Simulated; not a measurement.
## CH4AlCl: molecular dynamics (part 1 of 3)

CH4AlCl, computed with RKS B3LYP/def2-SVP.

It belongs to a series of runs on one base structure; here: dynamics from the highest image of the converged band. Figures and captions count atoms from 1; the log counts them from 0 in places.

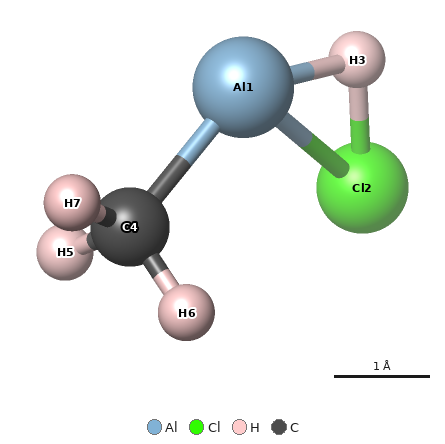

Figure 1. The input geometry (ball-and-stick view, seen at an oblique angle; atoms are numbered from 1 in the order of the input). Sticks mark near contacts. Bond lengths as drawn: Al–C 1.97 Å, Al–Cl 2.65 Å, Al–H 1.75 Å, Cl–H 1.59 Å and C–H 1.10 Å.

### The input
```yaml
crystal:
  periodic: [false, false, false]
  atoms:
    - { symbol: Al, position_ang: [0.413718, 0.016538, -0.871222] }
    - { symbol: Cl, position_ang: [0.863517, -0.023177, 1.737205] }
    - { symbol: H, position_ang: [1.65246, 0.004053, 0.358045] }
    - { symbol: C, position_ang: [-1.557925, 0.003423, -0.954418] }
    - { symbol: H, position_ang: [-1.951418, -0.905091, -0.464364] }
    - { symbol: H, position_ang: [-1.966786, 0.872533, -0.408909] }
    - { symbol: H, position_ang: [-1.942267, 0.031721, -1.987835] }
basis:
  gaussian: { orbitals: def2-SVP }
hamiltonian:
  xc: b3lyp
md:
  timestep: 0.5
  n_steps: 200
  ensemble: nve
  temperature: 300.0
  initial_velocities: maxwell_boltzmann
  seed: 10111
```

Hardware: 1 thread of Arm Neoverse V2, 24 GiB of memory available, shared host.

Command:
```bash
dft run input.yaml --threads 1 --pin off --max-ram 2048MiB --backend cpu --events-out ev --progress --plain --runs-dir out
```

### Log
```
Engine: dft, aarch64-unknown-linux-gnu
Functional definition: B3LYP
  parameter a0 = 0.2
  parameter ax = 0.72
  parameter ac = 0.81
  exchange = (1 - a0 - ax)*slater_x + ax*b88_x + a0*exact_x
  correlation = (1 - ac)*vwn_rpa_c + ac*lyp_c
725 factors; integrals over basis functions are off by at most 4.6e-4 eV
mean field evaluation 1: about -20208.6117 eV, gradient 4.9e1 eV
mean field evaluation 2: about -20201.6914 eV, gradient 6.5e1 eV
mean field evaluation 4: about -20214.8268 eV, gradient 5.5e0 eV
mean field evaluation 8: about -20214.9583 eV, gradient 3.5e-2 eV
mean field -20214.95833110 eV, -742.8860164769 hartree, gradient 6.9e-5 eV, S^2 0.000000; 0 other end points of the search recorded, 0 dependent functions left out
the calculation of the forces begins
reference -20214.95855237 eV, -742.8860246087 hartree; 20, 20 occupied and 50, 50 virtual orbitals, 725 factors
md step     0: t =     0.00 fs  T =   300.0 K  F+E_penalty+E_count = -20214.95833110 eV  E_kin = 0.193890 eV  conserved = -20214.76444110 eV  (24 SCF iters)
these checks for a lower state are left out or cut short: starts, cluster_reference, orbital_swaps, neighbouring_geometries, increment
725 factors; integrals over basis functions are off by at most 4.6e-4 eV
mean field evaluation 16: about -20214.9409 eV, gradient 8.0e-1 eV
mean field -20214.95026054 eV, -742.8857198896 hartree, gradient 6.5e-5 eV, S^2 0.000000; 0 other end points of the search recorded, 0 dependent functions left out
the calculation of the forces begins
reference -20214.95048179 eV, -742.8857280201 hartree; 20, 20 occupied and 50, 50 virtual orbitals, 725 factors
md step     1: t =     0.50 fs  T =   287.7 K  F+E_penalty+E_count = -20214.95026054 eV  E_kin = 0.185960 eV  conserved = -20214.76430067 eV  (27 SCF iters)
[... from here on the SCF iterations and repeated set-up lines of each step are left out, up to the last step ...]
md step     2: t =     1.00 fs  T =   255.0 K  F+E_penalty+E_count = -20214.92866713 eV  E_kin = 0.164793 eV  conserved = -20214.76387366 eV  (27 SCF iters)
md step     3: t =     1.50 fs  T =   212.1 K  F+E_penalty+E_count = -20214.90034303 eV  E_kin = 0.137051 eV  conserved = -20214.76329246 eV  (27 SCF iters)
md step     4: t =     2.00 fs  T =   172.8 K  F+E_penalty+E_count = -20214.87442854 eV  E_kin = 0.111663 eV  conserved = -20214.76276539 eV  (24 SCF iters)
md step     5: t =     2.50 fs  T =   149.6 K  F+E_penalty+E_count = -20214.85915866 eV  E_kin = 0.096660 eV  conserved = -20214.76249817 eV  (23 SCF iters)
md step     6: t =     3.00 fs  T =   148.7 K  F+E_penalty+E_count = -20214.85871079 eV  E_kin = 0.096122 eV  conserved = -20214.76258838 eV  (23 SCF iters)
md step     7: t =     3.50 fs  T =   168.2 K  F+E_penalty+E_count = -20214.87171040 eV  E_kin = 0.108737 eV  conserved = -20214.76297373 eV  (25 SCF iters)
md step     8: t =     4.00 fs  T =   199.1 K  F+E_penalty+E_count = -20214.89214560 eV  E_kin = 0.128665 eV  conserved = -20214.76348070 eV  (23 SCF iters)
md step     9: t =     4.50 fs  T =   229.1 K  F+E_penalty+E_count = -20214.91199825 eV  E_kin = 0.148072 eV  conserved = -20214.76392640 eV  (27 SCF iters)
md step    10: t =     5.00 fs  T =   247.4 K  F+E_penalty+E_count = -20214.92410286 eV  E_kin = 0.159913 eV  conserved = -20214.76419001 eV  (27 SCF iters)
md step    11: t =     5.50 fs  T =   247.4 K  F+E_penalty+E_count = -20214.92412938 eV  E_kin = 0.159907 eV  conserved = -20214.76422247 eV  (26 SCF iters)
md step    12: t =     6.00 fs  T =   228.1 K  F+E_penalty+E_count = -20214.91145470 eV  E_kin = 0.147429 eV  conserved = -20214.76402595 eV  (25 SCF iters)
md step    13: t =     6.50 fs  T =   194.2 K  F+E_penalty+E_count = -20214.88916080 eV  E_kin = 0.125517 eV  conserved = -20214.76364335 eV  (26 SCF iters)
md step    14: t =     7.00 fs  T =   155.0 K  F+E_penalty+E_count = -20214.86331098 eV  E_kin = 0.100146 eV  conserved = -20214.76316528 eV  (24 SCF iters)
md step    15: t =     7.50 fs  T =   121.8 K  F+E_penalty+E_count = -20214.84144716 eV  E_kin = 0.078716 eV  conserved = -20214.76273118 eV  (25 SCF iters)
md step    16: t =     8.00 fs  T =   105.0 K  F+E_penalty+E_count = -20214.83036768 eV  E_kin = 0.067873 eV  conserved = -20214.76249455 eV  (24 SCF iters)
md step    17: t =     8.50 fs  T =   110.1 K  F+E_penalty+E_count = -20214.83374559 eV  E_kin = 0.071188 eV  conserved = -20214.76255756 eV  (25 SCF iters)
md step    18: t =     9.00 fs  T =   135.6 K  F+E_penalty+E_count = -20214.85057973 eV  E_kin = 0.087667 eV  conserved = -20214.76291284 eV  (24 SCF iters)
md step    19: t =     9.50 fs  T =   173.1 K  F+E_penalty+E_count = -20214.87532511 eV  E_kin = 0.111885 eV  conserved = -20214.76343996 eV  (26 SCF iters)
md step    20: t =    10.00 fs  T =   210.1 K  F+E_penalty+E_count = -20214.89975844 eV  E_kin = 0.135801 eV  conserved = -20214.76395750 eV  (26 SCF iters)
md step    21: t =    10.50 fs  T =   234.4 K  F+E_penalty+E_count = -20214.91580118 eV  E_kin = 0.151508 eV  conserved = -20214.76429363 eV  (27 SCF iters)
md step    22: t =    11.00 fs  T =   238.1 K  F+E_penalty+E_count = -20214.91822213 eV  E_kin = 0.153885 eV  conserved = -20214.76433747 eV  (25 SCF iters)
md step    23: t =    11.50 fs  T =   220.2 K  F+E_penalty+E_count = -20214.90638974 eV  E_kin = 0.142323 eV  conserved = -20214.76406646 eV  (25 SCF iters)
md step    24: t =    12.00 fs  T =   187.3 K  F+E_penalty+E_count = -20214.88460492 eV  E_kin = 0.121044 eV  conserved = -20214.76356067 eV  (26 SCF iters)
md step    25: t =    12.50 fs  T =   151.3 K  F+E_penalty+E_count = -20214.86079879 eV  E_kin = 0.097802 eV  conserved = -20214.76299674 eV  (25 SCF iters)
md step    26: t =    13.00 fs  T =   125.6 K  F+E_penalty+E_count = -20214.84375670 eV  E_kin = 0.081163 eV  conserved = -20214.76259343 eV  (25 SCF iters)
md step    27: t =    13.50 fs  T =   119.5 K  F+E_penalty+E_count = -20214.83975323 eV  E_kin = 0.077243 eV  conserved = -20214.76250989 eV  (24 SCF iters)
md step    28: t =    14.00 fs  T =   135.2 K  F+E_penalty+E_count = -20214.85012577 eV  E_kin = 0.087366 eV  conserved = -20214.76275947 eV  (25 SCF iters)
md step    29: t =    14.50 fs  T =   166.8 K  F+E_penalty+E_count = -20214.87104103 eV  E_kin = 0.107828 eV  conserved = -20214.76321293 eV  (26 SCF iters)
md step    30: t =    15.00 fs  T =   203.8 K  F+E_penalty+E_count = -20214.89541921 eV  E_kin = 0.131733 eV  conserved = -20214.76368600 eV  (25 SCF iters)
md step    31: t =    15.50 fs  T =   234.8 K  F+E_penalty+E_count = -20214.91575468 eV  E_kin = 0.151722 eV  conserved = -20214.76403239 eV  (25 SCF iters)
md step    32: t =    16.00 fs  T =   251.1 K  F+E_penalty+E_count = -20214.92644979 eV  E_kin = 0.162271 eV  conserved = -20214.76417922 eV  (25 SCF iters)
md step    33: t =    16.50 fs  T =   249.0 K  F+E_penalty+E_count = -20214.92506410 eV  E_kin = 0.160952 eV  conserved = -20214.76411161 eV  (26 SCF iters)
md step    34: t =    17.00 fs  T =   230.2 K  F+E_penalty+E_count = -20214.91262591 eV  E_kin = 0.148776 eV  conserved = -20214.76384991 eV  (26 SCF iters)
md step    35: t =    17.50 fs  T =   200.9 K  F+E_penalty+E_count = -20214.89330805 eV  E_kin = 0.129861 eV  conserved = -20214.76344702 eV  (25 SCF iters)
md step    36: t =    18.00 fs  T =   171.0 K  F+E_penalty+E_count = -20214.87352646 eV  E_kin = 0.110528 eV  conserved = -20214.76299884 eV  (25 SCF iters)
md step    37: t =    18.50 fs  T =   151.2 K  F+E_penalty+E_count = -20214.86036284 eV  E_kin = 0.097724 eV  conserved = -20214.76263915 eV  (25 SCF iters)
md step    38: t =    19.00 fs  T =   150.0 K  F+E_penalty+E_count = -20214.85944415 eV  E_kin = 0.096944 eV  conserved = -20214.76250060 eV  (24 SCF iters)
md step    39: t =    19.50 fs  T =   170.6 K  F+E_penalty+E_count = -20214.87290230 eV  E_kin = 0.110249 eV  conserved = -20214.76265305 eV  (23 SCF iters)
md step    40: t =    20.00 fs  T =   209.3 K  F+E_penalty+E_count = -20214.89833140 eV  E_kin = 0.135271 eV  conserved = -20214.76306084 eV  (26 SCF iters)
md step    41: t =    20.50 fs  T =   256.5 K  F+E_penalty+E_count = -20214.92936005 eV  E_kin = 0.165767 eV  conserved = -20214.76359322 eV  (25 SCF iters)
md step    42: t =    21.00 fs  T =   299.6 K  F+E_penalty+E_count = -20214.95769119 eV  E_kin = 0.193614 eV  conserved = -20214.76407699 eV  (25 SCF iters)
md step    43: t =    21.50 fs  T =   327.2 K  F+E_penalty+E_count = -20214.97581569 eV  E_kin = 0.211459 eV  conserved = -20214.76435637 eV  (25 SCF iters)
md step    44: t =    22.00 fs  T =   332.9 K  F+E_penalty+E_count = -20214.97946598 eV  E_kin = 0.215130 eV  conserved = -20214.76433593 eV  (25 SCF iters)
md step    45: t =    22.50 fs  T =   317.3 K  F+E_penalty+E_count = -20214.96910617 eV  E_kin = 0.205098 eV  conserved = -20214.76400832 eV  (25 SCF iters)
md step    46: t =    23.00 fs  T =   288.6 K  F+E_penalty+E_count = -20214.94999624 eV  E_kin = 0.186523 eV  conserved = -20214.76347290 eV  (25 SCF iters)
md step    47: t =    23.50 fs  T =   259.4 K  F+E_penalty+E_count = -20214.93057656 eV  E_kin = 0.167652 eV  conserved = -20214.76292425 eV  (25 SCF iters)
md step    48: t =    24.00 fs  T =   242.7 K  F+E_penalty+E_count = -20214.91942077 eV  E_kin = 0.156838 eV  conserved = -20214.76258255 eV  (23 SCF iters)
md step    49: t =    24.50 fs  T =   246.5 K  F+E_penalty+E_count = -20214.92186591 eV  E_kin = 0.159285 eV  conserved = -20214.76258056 eV  (23 SCF iters)
md step    50: t =    25.00 fs  T =   270.9 K  F+E_penalty+E_count = -20214.93798729 eV  E_kin = 0.175097 eV  conserved = -20214.76289054 eV  (23 SCF iters)
md step    51: t =    25.50 fs  T =   308.9 K  F+E_penalty+E_count = -20214.96298238 eV  E_kin = 0.199627 eV  conserved = -20214.76335506 eV  (25 SCF iters)
md step    52: t =    26.00 fs  T =   349.3 K  F+E_penalty+E_count = -20214.98952986 eV  E_kin = 0.225739 eV  conserved = -20214.76379078 eV  (25 SCF iters)
md step    53: t =    26.50 fs  T =   381.5 K  F+E_penalty+E_count = -20215.01062421 eV  E_kin = 0.246551 eV  conserved = -20214.76407345 eV  (25 SCF iters)
md step    54: t =    27.00 fs  T =   398.3 K  F+E_penalty+E_count = -20215.02159628 eV  E_kin = 0.257440 eV  conserved = -20214.76415597 eV  (25 SCF iters)
md step    55: t =    27.50 fs  T =   397.5 K  F+E_penalty+E_count = -20215.02097040 eV  E_kin = 0.256928 eV  conserved = -20214.76404233 eV  (25 SCF iters)
md step    56: t =    28.00 fs  T =   381.7 K  F+E_penalty+E_count = -20215.01047142 eV  E_kin = 0.246708 eV  conserved = -20214.76376379 eV  (25 SCF iters)
md step    57: t =    28.50 fs  T =   357.6 K  F+E_penalty+E_count = -20214.99451632 eV  E_kin = 0.231138 eV  conserved = -20214.76337869 eV  (25 SCF iters)
md step    58: t =    29.00 fs  T =   334.6 K  F+E_penalty+E_count = -20214.97922733 eV  E_kin = 0.216246 eV  conserved = -20214.76298108 eV  (25 SCF iters)
md step    59: t =    29.50 fs  T =   322.1 K  F+E_penalty+E_count = -20214.97088430 eV  E_kin = 0.208190 eV  conserved = -20214.76269392 eV  (25 SCF iters)
md step    60: t =    30.00 fs  T =   327.0 K  F+E_penalty+E_count = -20214.97398388 eV  E_kin = 0.211355 eV  conserved = -20214.76262840 eV  (25 SCF iters)
md step    61: t =    30.50 fs  T =   350.8 K  F+E_penalty+E_count = -20214.98953169 eV  E_kin = 0.226703 eV  conserved = -20214.76282913 eV  (25 SCF iters)
md step    62: t =    31.00 fs  T =   388.6 K  F+E_penalty+E_count = -20215.01438409 eV  E_kin = 0.251142 eV  conserved = -20214.76324238 eV  (26 SCF iters)
md step    63: t =    31.50 fs  T =   430.7 K  F+E_penalty+E_count = -20215.04209980 eV  E_kin = 0.278367 eV  conserved = -20214.76373284 eV  (25 SCF iters)
md step    64: t =    32.00 fs  T =   465.6 K  F+E_penalty+E_count = -20215.06504936 eV  E_kin = 0.300913 eV  conserved = -20214.76413611 eV  (25 SCF iters)
md step    65: t =    32.50 fs  T =   483.8 K  F+E_penalty+E_count = -20215.07699159 eV  E_kin = 0.312678 eV  conserved = -20214.76431349 eV  (25 SCF iters)
md step    66: t =    33.00 fs  T =   481.3 K  F+E_penalty+E_count = -20215.07525184 eV  E_kin = 0.311059 eV  conserved = -20214.76419239 eV  (25 SCF iters)
md step    67: t =    33.50 fs  T =   461.1 K  F+E_penalty+E_count = -20215.06183615 eV  E_kin = 0.298040 eV  conserved = -20214.76379600 eV  (25 SCF iters)
md step    68: t =    34.00 fs  T =   432.9 K  F+E_penalty+E_count = -20215.04301121 eV  E_kin = 0.279753 eV  conserved = -20214.76325835 eV  (25 SCF iters)
md step    69: t =    34.50 fs  T =   409.1 K  F+E_penalty+E_count = -20215.02717006 eV  E_kin = 0.264375 eV  conserved = -20214.76279489 eV  (25 SCF iters)
md step    70: t =    35.00 fs  T =   400.6 K  F+E_penalty+E_count = -20215.02150985 eV  E_kin = 0.258903 eV  conserved = -20214.76260675 eV  (25 SCF iters)
md step    71: t =    35.50 fs  T =   411.9 K  F+E_penalty+E_count = -20215.02898492 eV  E_kin = 0.266220 eV  conserved = -20214.76276486 eV  (25 SCF iters)
md step    72: t =    36.00 fs  T =   439.5 K  F+E_penalty+E_count = -20215.04722148 eV  E_kin = 0.284050 eV  conserved = -20214.76317103 eV  (25 SCF iters)
md step    73: t =    36.50 fs  T =   474.0 K  F+E_penalty+E_count = -20215.06995399 eV  E_kin = 0.306321 eV  conserved = -20214.76363348 eV  (25 SCF iters)
md step    74: t =    37.00 fs  T =   504.3 K  F+E_penalty+E_count = -20215.08991080 eV  E_kin = 0.325927 eV  conserved = -20214.76398353 eV  (25 SCF iters)
md step    75: t =    37.50 fs  T =   521.9 K  F+E_penalty+E_count = -20215.10144794 eV  E_kin = 0.337309 eV  conserved = -20214.76413900 eV  (25 SCF iters)
md step    76: t =    38.00 fs  T =   522.7 K  F+E_penalty+E_count = -20215.10193885 eV  E_kin = 0.337845 eV  conserved = -20214.76409407 eV  (25 SCF iters)
md step    77: t =    38.50 fs  T =   507.7 K  F+E_penalty+E_count = -20215.09197926 eV  E_kin = 0.328098 eV  conserved = -20214.76388083 eV  (25 SCF iters)
md step    78: t =    39.00 fs  T =   481.8 K  F+E_penalty+E_count = -20215.07492577 eV  E_kin = 0.311379 eV  conserved = -20214.76354706 eV  (25 SCF iters)
md step    79: t =    39.50 fs  T =   453.3 K  F+E_penalty+E_count = -20215.05610205 eV  E_kin = 0.292942 eV  conserved = -20214.76315989 eV  (25 SCF iters)
md step    80: t =    40.00 fs  T =   431.5 K  F+E_penalty+E_count = -20215.04166160 eV  E_kin = 0.278847 eV  conserved = -20214.76281509 eV  (25 SCF iters)
md step    81: t =    40.50 fs  T =   424.6 K  F+E_penalty+E_count = -20215.03702690 eV  E_kin = 0.274402 eV  conserved = -20214.76262498 eV  (25 SCF iters)
md step    82: t =    41.00 fs  T =   437.0 K  F+E_penalty+E_count = -20215.04512976 eV  E_kin = 0.282453 eV  conserved = -20214.76267708 eV  (25 SCF iters)
md step    83: t =    41.50 fs  T =   467.4 K  F+E_penalty+E_count = -20215.06508860 eV  E_kin = 0.302104 eV  conserved = -20214.76298483 eV  (26 SCF iters)
md step    84: t =    42.00 fs  T =   508.4 K  F+E_penalty+E_count = -20215.09204970 eV  E_kin = 0.328584 eV  conserved = -20214.76346591 eV  (25 SCF iters)
md step    85: t =    42.50 fs  T =   548.6 K  F+E_penalty+E_count = -20215.11849863 eV  E_kin = 0.354532 eV  conserved = -20214.76396661 eV  (25 SCF iters)
md step    86: t =    43.00 fs  T =   576.1 K  F+E_penalty+E_count = -20215.13667266 eV  E_kin = 0.372358 eV  conserved = -20214.76431513 eV  (25 SCF iters)
md step    87: t =    43.50 fs  T =   583.1 K  F+E_penalty+E_count = -20215.14125094 eV  E_kin = 0.376873 eV  conserved = -20214.76437796 eV  (25 SCF iters)
md step    88: t =    44.00 fs  T =   568.3 K  F+E_penalty+E_count = -20215.13142640 eV  E_kin = 0.367319 eV  conserved = -20214.76410719 eV  (25 SCF iters)
md step    89: t =    44.50 fs  T =   538.5 K  F+E_penalty+E_count = -20215.11159460 eV  E_kin = 0.348017 eV  conserved = -20214.76357714 eV  (25 SCF iters)
```

The B3LYP/def2-SVP dynamics run behind this (7 atoms in its input) took 6 min on one thread of Arm Neoverse V2. The machine was shared with other jobs. The program was a development build.
